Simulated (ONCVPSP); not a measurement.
# Tc: pseudopotential generation

- system: technetium (Tc, Z = 43), core [Ar] 3d10, reference valence 4s2 4p6 4d5 (an ion of charge +2), valence charge 15.
- method: ONCV potential, PBE, scalar-relativistic, made with ONCVPSP 4.0.1

### Input
```
# ATOM AND REFERENCE CONFIGURATION
# atsym  z   nc   nv     iexc    psfile
  Tc 43.00    6    3        4      upf
#
#   n    l    f
    1    0    2.00
    2    0    2.00
    2    1    6.00
    3    0    2.00
    3    1    6.00
    3    2   10.00
    4    0    2.00
    4    1    6.00
    4    2    5.00
#
# PSEUDOPOTENTIAL AND OPTIMIZATION
# lmax
    2
#
#   l,   rc,      ep,       ncon, nbas, qcut
    0    1.00    0.00    4    8    7.90
    1    1.75    0.00    4    7    9.20
    2    2.15    0.00    5   10    7.70
#
# LOCAL POTENTIAL
# lloc, lpopt,  rc(5),   dvloc0
    4    5    0.85    3.00
#
# VANDERBILT-KLEINMAN-BYLANDER PROJECTORs
# l, nproj, debl
    0    2    3.50
    1    1    2.60
    2    2    2.10
#
# MODEL CORE CHARGE
# icmod, fcfact, rcfact
    3    4.50    1.40
#
# LOG DERIVATIVE ANALYSIS
# epsh1, epsh2, depsh
   -5.00    5.00    0.04
#
# OUTPUT GRID
# rlmax, drl
    6.00    0.01
#
# TEST CONFIGURATIONS
# ncnf
    4
# nvcnf
#   n    l    f
    4
    4    0    2.00
    4    1    6.00
    4    2    5.00
    5    0    2.00
#
    4
    4    0    2.00
    4    1    6.00
    4    2    5.00
    5    0    1.00
#
    3
    4    0    2.00
    4    1    6.00
    4    2    4.00
#
    4
    4    0    2.00
    4    1    6.00
    4    2    5.00
    5    1    2.00
#
```

Hardware: 1 CPU thread, shared host.

Command:
```bash
oncvpsp.x < Tc.dat > Tc.out
```

### Output (extracts)
```
ONCVPSP  (Optimized Norm-Conservinng Vanderbilt PSeudopotential)
scalar-relativistic version 4.0.1

#   n    l    f        energy (Ha)
    1    0    2.00    -7.6751429E+02
    2    0    2.00    -1.1001149E+02
    2    1    6.00    -9.8520074E+01
    3    0    2.00    -1.9655070E+01
    3    1    6.00    -1.5882528E+01
    3    2   10.00    -9.7780414E+00
    4    0    2.00    -3.2932571E+00
    4    1    6.00    -2.2633495E+00
    4    2    5.00    -8.2690781E-01

Reference configufation results
  iterations    23
  all-electron total energy (Ha)   -4.28474682D+03

Begin loop to  construct optimized pseudo wave functions
and semi-local pseudopoentials for all angular momenta

   Wellstate for l =  0  n =  6
     eigenvalue =   0.2067
     asymptotic potential =   0.7067
     half-point radius =  3.8682

Calculating optimized projector #   1

 for l=   0

    Fraction of norm inside rc  0.465039
    Optimizing pswf for qcut=   7.89 a_B^-1,  ecut=  31.10 Ha
    Residual kinetic energy error=  6.20D-04 Ha
 ERROR pspot:  first pseudo wave function has node,          program will stop
 ERROR pspot: try changing psp parameters for this l
```

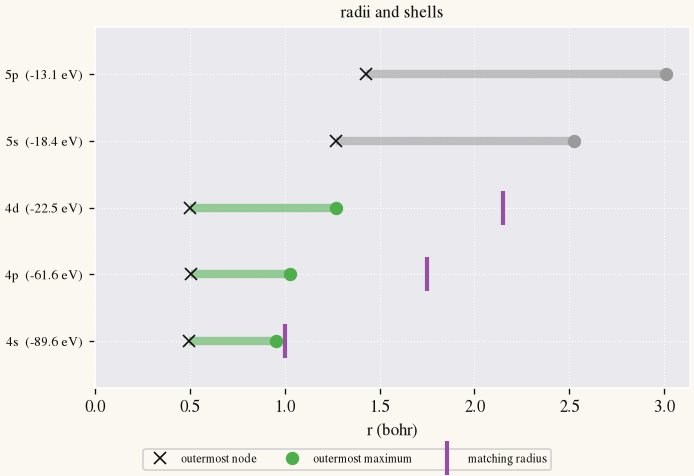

Fig. 1: Outer shells of the all-electron reference atom: each bar runs from the outermost node (or the nucleus) to the outermost maximum of u(r); the tick is the radius chosen for the pseudo-wave. Shells without a tick have no pseudo-wave of their own. Levels, nodes and maxima are from ld1.x, scalar-relativistic.

- Radii against the shells: 4s: 1.00 bohr, outside the maximum; 4p: 1.75 bohr, outside the maximum; 4d: 2.15 bohr, outside the maximum.

### Outcome

- outcome: ended with an error

### Diagnosis

The generator stopped with the message “ERROR pspot: first pseudo wave function has node, program will stop”. In words: the optimised pseudo-wave of the first projector has a node, so the radial equation cannot be inverted for a potential. It was at work on the s channel when it stopped.

Run time: the ONCVPSP run behind this lasted 0.31 s of wall time on one thread (processor not recorded).
